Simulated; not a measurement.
# Single-point calculation, with input and output: Hf2NO2

The run: single-point calculation of Hf2NO2 (slab, 5 atoms in the cell). Method and program: DFT, PBE, dispersion d3bj, plane waves, PAW, PAW set soft_1, Ueff = 4 eV on Hf d, no spin polarisation.

Figures and captions count atoms from 1; the log counts them from 0 in places.

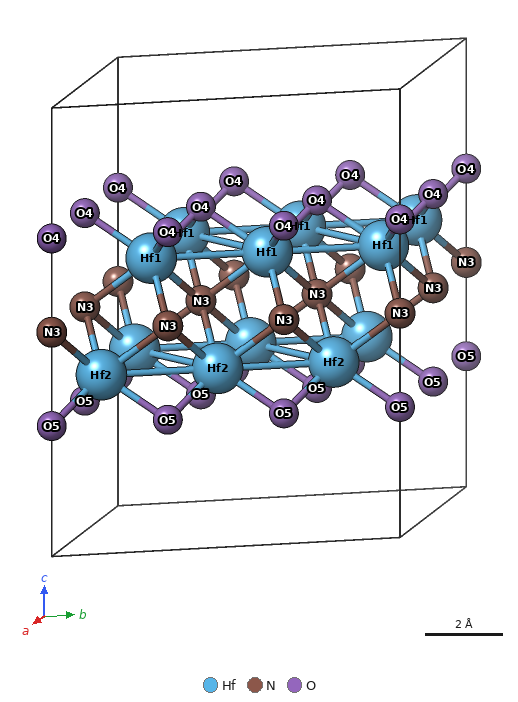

Figure 1. The input geometry (ball-and-stick view of the 2 × 3 repeat of the cell, with the vacuum cut short, seen slightly off an axis; atoms are numbered from 1 in the order of the input). An atom can appear more than once, as a periodic image.

Results in brief

```tsv
quantity	value
outcome	converged
electrons treated	69
free energy	−32970.8293 eV
Fermi energy	−0.385 eV
gap on the k-point mesh	none (metallic)
largest force (length of the vector)	0.032 eV/Å
hardware	1 thread of Arm Neoverse V1, 24 GiB of memory available, shared host
wall time	50 s
peak memory	0.75 GiB
```

Settings chosen away from the usual ones: scf.convergence.dr2_threshold set to 1e-08; hamiltonian.hubbard set to {"sites": [{"species": "Hf", "l": "d", "u_eff": 4.0}], "double_counting": "amf"}; basis.ecutwfc set to 600 eV (from 420). Spin–orbit coupling is left out, which matters for Hf. The cell holds an odd number of electrons but the run has no spin polarisation, so a band is left half filled.

Input
```yaml
crystal:
  lattice:
    - [3.1293747993, 0.0, 0.0]
    - [-1.5646873996, 2.7101180741, 0.0]
    - [0.0, 0.0, 27.5650030273]
  atoms:
    - { symbol: Hf, position: [0.3333333333, 0.6666666667, 0.3061203371] }
    - { symbol: Hf, position: [0.6666666667, 0.3333333333, 0.202949134] }
    - { symbol: "N", position: [0.0, 0.0, 0.2545347356] }
    - { symbol: O, position: [0.0, 0.0, 0.3458189903] }
    - { symbol: O, position: [0.0, 0.0, 0.1632504809] }
basis:
  ecutwfc: "600 eV"
kpoints:
  mp_grid: { grid: [12, 12, 1] }
hamiltonian:
  xc: pbe
  pseudopotentials: { kind: paw, paw: { folder: soft_1 } }
  dispersion: d3bj
  hubbard: { sites: [{ species: Hf, l: d, u_eff: 4.0 }], double_counting: amf }
scf:
  occupations: { method: gaussian, width: 0.1 }
  convergence: { dr2_threshold: 1.0e-08 }
output:
  forces: true
  eigenvalues: true
efield:
  axis: 3
  dipole_correction: true
  ramp_width: 0.04
```

Launched with:
```bash
dft run input.yaml --threads 1 --pin off --max-ram 3072MiB --backend cpu --events-out ev --progress --plain --runs-dir out
```

The program's output
```
Hf: projections on atomic orbitals take those of the free atom [Kr 4d10] 4f14 5s2 5p6 5d2 6s2, of charge +0.00 (hamiltonian.pseudopotentials.projection_atoms); the dataset's partial waves leave at most 4.9e-5 of an orbital's norm unspanned inside its sphere
N: projections on atomic orbitals take those of the free atom [He] 2s2 2p3, of charge +0.00 (hamiltonian.pseudopotentials.projection_atoms); the dataset's partial waves leave at most 9.7e-9 of an orbital's norm unspanned inside its sphere
O: projections on atomic orbitals take those of the free atom [He] 2s2 2p4, of charge +0.00 (hamiltonian.pseudopotentials.projection_atoms); the dataset's partial waves leave at most 1.9e-8 of an orbital's norm unspanned inside its sphere
Engine: dft, aarch64-unknown-linux-gnu
Pseudopotentials: kind: paw
Pseudopotential: Hf, paw, valence charge 26, recommended cutoff 420 eV (normal), [file]
Pseudopotential: N, paw, valence charge 5, recommended cutoff 420 eV (normal), [file]
Pseudopotential: O, paw, valence charge 6, recommended cutoff 420 eV (normal), [file]
Functional definition: PBE
  parameter kappa = 0.804
  parameter beta = 0.06672455060314922
  exchange = pbe_x(kappa = kappa, mu = beta*pi^2/3)
  correlation = pbe_c(beta = beta)
Crystal: 5 atoms, lattice volume = 233.778 Å³
Basis set: ecut = 600 eV, 7887 PW (Γ), exchange–correlation on 54×54×450 points (8 copies of the dense FFT grid, shifted against one another)
Bands: 42, of which v1, the nominal top of the filled ones, is band 35 counted from 1 (34 counted from 0)
Symmetry: 6 space group operations
k-points: 19 of 144 (time reversal used)
Non-local potential: Hf, projectors of the file, l = 0: 3, l = 1: 2, l = 2: 2, l = 3: 3
Non-local potential: N, projectors of the file, l = 0: 2, l = 1: 2, l = 2: 1
Non-local potential: O, projectors of the file, l = 0: 2, l = 1: 2, l = 2: 1
PAW form: soft (Blöchl's): semilocal exchange-correlation on the pseudo side does not see the compensation charge
PAW one-centre angular grid: Hf, 590 points (default); XC on 64 Gauss nodes
PAW one-centre angular grid: N, 110 points (default); XC on 64 Gauss nodes
PAW one-centre angular grid: O, 110 points (default); XC on 64 Gauss nodes
Initial density: superposition of atomic densities (neutral atoms: chi_scale 0, normalization atom)
Initial wavefunctions: pseudopotential atomic-orbital guess
Functional: x = pbe(κ = 0.804, μ = 0.2195149727645171), c = pbe(β = 0.06672455060314922)
SCF iter   1: F=—  HF=-32976.653249 eV  |F-HF|=—  |Δ(HF+E_count)|=         —  Δρ=8.97e-2  dr2=2.23e1  ethr=3.10e-3  p=0.000 e·Å  D=5.37e-7 V/Å  ΔV_dip=-0.00 eV  dr2_dipole=7.55e-8  V_vac-E_F(+/−)=7.46/7.46 eV  ⟨swp⟩=7.6  Hψ=3506  notcnv=0  defer=2
efield: sawtooth ramp at fractional position 0.7345 (placed from the atoms, in the widest stretch of the axis that holds none; the zero of the levels goes with the place), width 0.0400; the density the first Hamiltonian is built on has a dipole p = 0.000 e·Å; the dipole correction subtracts the counter field D = 5.37e-7 V/Å, which shifts the + side's vacuum level by -0.00 eV against the − side's; the planar-averaged density in the ramp window peaks in size at 1.4e-6 e/Å³
preconditioner: auto → LDOS  [metal: Δε(μ)=0.058 eV  Ē_g=17.756 eV  σ=0.100 eV  W_gap=0.32  n_scr=18 (ndim 8)  ℏωp=19.6 eV  f_vac=0.715  D(μ)=3.07/eV (n_scr^D=12)  β→1.0]
SCF iter   2: F=—  HF=-32974.333678 eV  |F-HF|=—  |Δ(HF+E_count)|=    2.32e0  Δρ=9.84e-2  dr2=1.65e1  ethr=3.10e-3  p=0.000 e·Å  D=1.91e-5 V/Å  ΔV_dip=-0.00 eV  dr2_dipole=7.53e-8  V_vac-E_F(+/−)=4.94/4.94 eV  ⟨swp⟩=4.3  Hψ=2310  notcnv=0  defer=52
SCF iter   3: F=—  HF=-32971.005194 eV  |F-HF|=—  |Δ(HF+E_count)|=    3.33e0  Δρ=1.59e-2  dr2=5.71e-1  ethr=3.10e-3  p=0.000 e·Å  D=9.01e-6 V/Å  ΔV_dip=-0.00 eV  dr2_dipole=1.21e-9  V_vac-E_F(+/−)=6.14/6.14 eV  ⟨swp⟩=4.3  Hψ=2028  notcnv=0  defer=51
SCF iter   4: F=—  HF=-32970.929787 eV  |F-HF|=—  |Δ(HF+E_count)|=   7.54e-2  Δρ=8.06e-3  dr2=8.95e-2  ethr=8.27e-4  p=0.000 e·Å  D=5.99e-7 V/Å  ΔV_dip=-0.00 eV  dr2_dipole=4.58e-9  V_vac-E_F(+/−)=6.26/6.26 eV  ⟨swp⟩=3.0  Hψ=1756  notcnv=0  defer=50
SCF iter   5: F=—  HF=-32970.828158 eV  |F-HF|=—  |Δ(HF+E_count)|=   1.02e-1  Δρ=3.36e-3  dr2=2.23e-2  ethr=1.30e-4  p=0.000 e·Å  D=1.35e-7 V/Å  ΔV_dip=-0.00 eV  dr2_dipole=1.18e-11  V_vac-E_F(+/−)=6.18/6.18 eV  ⟨swp⟩=2.9  Hψ=1643  notcnv=0  defer=50
SCF iter   6: F=—  HF=-32970.827108 eV  |F-HF|=—  |Δ(HF+E_count)|=   1.05e-3  Δρ=2.05e-3  dr2=7.94e-3  ethr=3.22e-5  p=0.000 e·Å  D=1.45e-7 V/Å  ΔV_dip=-0.00 eV  dr2_dipole=1.27e-10  V_vac-E_F(+/−)=6.22/6.22 eV  ⟨swp⟩=2.4  Hψ=1500  notcnv=0  defer=50
SCF iter   7: F=—  HF=-32970.828970 eV  |F-HF|=—  |Δ(HF+E_count)|=   1.86e-3  Δρ=1.04e-3  dr2=2.57e-3  ethr=1.15e-5  p=0.000 e·Å  D=7.37e-7 V/Å  ΔV_dip=-0.00 eV  dr2_dipole=2.68e-11  V_vac-E_F(+/−)=6.22/6.22 eV  ⟨swp⟩=2.5  Hψ=1308  notcnv=0  defer=50
SCF iter   8: F=—  HF=-32970.829194 eV  |F-HF|=—  |Δ(HF+E_count)|=   2.23e-4  Δρ=4.85e-4  dr2=4.25e-4  ethr=3.73e-6  p=0.000 e·Å  D=2.40e-7 V/Å  ΔV_dip=-0.00 eV  dr2_dipole=3.99e-10  V_vac-E_F(+/−)=6.22/6.22 eV  ⟨swp⟩=2.0  Hψ=941  notcnv=0  defer=50
SCF iter   9: F=—  HF=-32970.829283 eV  |F-HF|=—  |Δ(HF+E_count)|=   8.90e-5  Δρ=1.78e-4  dr2=4.80e-5  ethr=6.16e-7  p=0.000 e·Å  D=3.96e-7 V/Å  ΔV_dip=-0.00 eV  dr2_dipole=2.40e-9  V_vac-E_F(+/−)=6.22/6.22 eV  ⟨swp⟩=2.0  Hψ=1358  notcnv=0  defer=50
SCF iter  10: F=—  HF=-32970.829310 eV  |F-HF|=—  |Δ(HF+E_count)|=   2.70e-5  Δρ=6.62e-5  dr2=7.51e-6  ethr=6.96e-8  p=0.000 e·Å  D=5.96e-7 V/Å  ΔV_dip=-0.00 eV  dr2_dipole=2.24e-8  V_vac-E_F(+/−)=6.22/6.22 eV  ⟨swp⟩=2.9  Hψ=1853  notcnv=0  defer=50
SCF iter  11: F=—  HF=-32970.829297 eV  |F-HF|=—  |Δ(HF+E_count)|=   1.29e-5  Δρ=3.98e-5  dr2=3.47e-6  ethr=1.09e-8  p=0.000 e·Å  D=4.28e-7 V/Å  ΔV_dip=-0.00 eV  dr2_dipole=4.94e-8  V_vac-E_F(+/−)=6.22/6.22 eV  ⟨swp⟩=2.1  Hψ=1465  notcnv=0  defer=50
SCF iter  12: F=—  HF=-32970.829295 eV  |F-HF|=—  |Δ(HF+E_count)|=   2.08e-6  Δρ=2.24e-5  dr2=1.19e-6  ethr=5.03e-9  p=0.000 e·Å  D=2.55e-7 V/Å  ΔV_dip=-0.00 eV  dr2_dipole=6.43e-10  V_vac-E_F(+/−)=6.22/6.22 eV  ⟨swp⟩=2.0  Hψ=1384  notcnv=0  defer=50
SCF iter  13: F=—  HF=-32970.829295 eV  |F-HF|=—  |Δ(HF+E_count)|=   7.04e-7  Δρ=1.08e-5  dr2=3.59e-7  ethr=1.73e-9  p=0.000 e·Å  D=3.46e-7 V/Å  ΔV_dip=-0.00 eV  dr2_dipole=1.02e-11  V_vac-E_F(+/−)=6.22/6.22 eV  ⟨swp⟩=2.1  Hψ=1228  notcnv=0  defer=50
SCF iter  14: F=—  HF=-32970.829295 eV  |F-HF|=—  |Δ(HF+E_count)|=   1.73e-7  Δρ=6.55e-6  dr2=1.47e-7  ethr=5.20e-10  p=0.000 e·Å  D=5.88e-7 V/Å  ΔV_dip=-0.00 eV  dr2_dipole=3.68e-12  V_vac-E_F(+/−)=6.22/6.22 eV  ⟨swp⟩=2.2  Hψ=1339  notcnv=0  defer=50
SCF iter  15: F=—  HF=-32970.829295 eV  |F-HF|=—  |Δ(HF+E_count)|=   5.46e-8  Δρ=3.71e-6  dr2=1.78e-8  ethr=2.13e-10  p=0.000 e·Å  D=3.21e-7 V/Å  ΔV_dip=-0.00 eV  dr2_dipole=4.26e-12  V_vac-E_F(+/−)=6.22/6.22 eV  ⟨swp⟩=2.0  Hψ=1195  notcnv=0  defer=50
SCF iter  16: F=-32970.829296 eV  HF=-32970.829296 eV  |F-HF|=1.05e-8  |Δ(HF+E_count)|=   2.21e-8  Δρ=2.16e-6  dr2=8.18e-9  ethr=1.45e-11  p=0.000 e·Å  D=5.93e-7 V/Å  ΔV_dip=-0.00 eV  dr2_dipole=8.89e-13  V_vac-E_F(+/−)=6.22/6.22 eV  ⟨swp⟩=16.0  Hψ=4541  notcnv=0
SCF 1 converged in 16 iterations: F = -32970.829296 eV  dr2 = 8.18e-9
  greatest PAW one-centre occupation: 0.999 electrons in one spin orbital (limit 2), on the Hf atom at site 0 (counted from 0), in its partial waves of l = 0
```

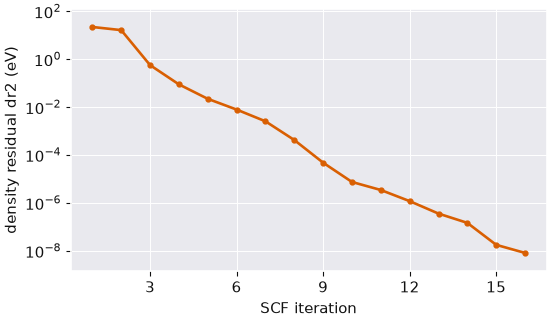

Figure 2. Convergence of the self-consistent field: density residual dr2 against the SCF iteration. The residual falls at every step.

```
SCF converged after 16 iterations
Free energy (F): -32970.829296 eV
Harris-Foulkes:  -32970.829296 eV  (|F-HF|=1.05e-8)
Internal energy: -32970.814093 eV  (E = F + TS)
E sigma→0 (E₀):  -32970.821694 eV
Entropy (-TS):   -0.015203 eV (-3.041 meV/atom)
Fermi energy:    -0.385476 eV
Dipole field:    D = 0.000002 V/Å  (p = 0.000002 e·Å, saw-weighted, corrected)
Work function:   Φ+ = 6.2219 eV   Φ− = 6.2219 eV
Levels:          The Fermi level and band energies are counted from a zero that moves with the ramp; work functions are not
--- Per-component energies (eV) ---
  E_band       = -1163.518603
  E_kinetic    = 1280.016190
  E_local      = -158721.715109  (includes V_loc(G=0)·N_el)
  E_nonlocal   = 264.292858
  E_hartree    = 78506.994697
  E_xc         = -736.203116
  E_vxc        = -768.525838  (∫ρ·V_xc dr)
  E_hubbard    = -0.026206  (on-site DFT+U / exact-exchange correction)
  E_vhub       = -0.052412  (the Hubbard potential's part of the band-sum identity)
  E_paw        = -15851.482337  (= ΣΔE_a)
  E_vpaw       = -231.535384  (= ΣTr[D̂ρ^β])
  E_aug_tail   = 0.000463  (compensation charges beyond the density's cutoff)
  E_efield     = 0.000000  (sawtooth field / dipole correction)
  E_vefield    = 0.000000  (∫n·V_field dr)
  E_ewald      = 62288.292214
  E_disp       = -0.983748  (pairwise vdW)
  E_smearing   = -0.015203  (= −TS)
  E_closure    = -0.000000  (closes the sum)
  Σ components = -32970.829296   (vs F -32970.829296, Δ=0.00e0)
DFT+U double counting: amf (around mean field; hamiltonian.hubbard.double_counting)
--- Forces (eV/Å), atoms counted from 1 ---
  atom   1  Hf     0.00000000     0.00000000     0.03238484
  atom   2  Hf     0.00000000    -0.00000000    -0.03238767
  atom   3  N      0.00000000     0.00000000    -0.00000125
  atom   4  O     -0.00000000     0.00000000    -0.01602506
  atom   5  O      0.00000000    -0.00000000     0.01602920
  max |Σ_I F_I| component: 7.19e-8 eV/Å
--- Band table (eV; the first three rows and the last of 19) ---
  k-point 0: bands = ["-62.5888", "-62.5712", "-31.5851", "-31.2685", "-30.9595", "-30.9595", "-30.9409", "-30.9409", "-19.2228", "-18.9779", "-15.1496", "-12.4922", "-12.4709", "-12.4709", "-12.4588", "-12.4530", "-12.4530", "-12.4301", "-12.4061", "-12.4061", "-12.4019", "-12.4019", "-12.3776", "-12.3770", "-12.3717", "-7.1381", "-5.0609", "-4.9515", "-4.9515", "-4.8043", "-4.8043", "-3.3083", "-3.3083", "-2.1721", "1.4853", "2.2156", "2.3390", "2.3390", "2.3629", "3.9251", "3.9251", "4.4394"]
  k-point 1: bands = ["-62.5851", "-62.5683", "-31.5662", "-31.2671", "-31.0191", "-31.0047", "-30.9746", "-30.9513", "-19.1548", "-18.9410", "-15.1507", "-12.4888", "-12.4674", "-12.4672", "-12.4549", "-12.4544", "-12.4504", "-12.4243", "-12.4102", "-12.4080", "-12.4037", "-12.4019", "-12.3831", "-12.3824", "-12.3698", "-7.0304", "-5.1943", "-4.9591", "-4.9087", "-4.8639", "-4.7608", "-3.4892", "-3.4240", "-2.1368", "1.3569", "1.7383", "2.3880", "2.4074", "3.1562", "3.8313", "4.0964", "4.6972"]
  k-point 2: bands = ["-62.5752", "-62.5603", "-31.5141", "-31.2946", "-31.1917", "-31.1293", "-31.0140", "-30.9813", "-18.9861", "-18.8485", "-15.1412", "-12.4801", "-12.4580", "-12.4570", "-12.4557", "-12.4449", "-12.4436", "-12.4191", "-12.4118", "-12.4107", "-12.4079", "-12.4077", "-12.3981", "-12.3914", "-12.3654", "-6.7651", "-5.6560", "-5.2245", "-4.6740", "-4.6663", "-4.6424", "-3.9009", "-3.6806", "-2.1126", "0.4855", "1.7335", "2.6369", "3.0661", "3.4328", "4.4989", "4.5109", "4.6423"]
  k-point 18: bands = ["-62.5212", "-62.5212", "-31.7203", "-31.6207", "-31.4933", "-31.4933", "-31.1675", "-31.1675", "-18.5084", "-18.4970", "-14.7727", "-12.4751", "-12.4751", "-12.4352", "-12.4352", "-12.4294", "-12.4250", "-12.4232", "-12.4232", "-12.4117", "-12.4117", "-12.4094", "-12.4094", "-12.3809", "-12.2917", "-6.4294", "-6.4294", "-5.5258", "-5.1113", "-5.1113", "-4.0194", "-4.0194", "-3.7885", "-2.5242", "0.3455", "0.3455", "3.5196", "3.5196", "5.1009", "6.0961", "6.2745", "6.2745"]
Occupation matrices written to [file]
```
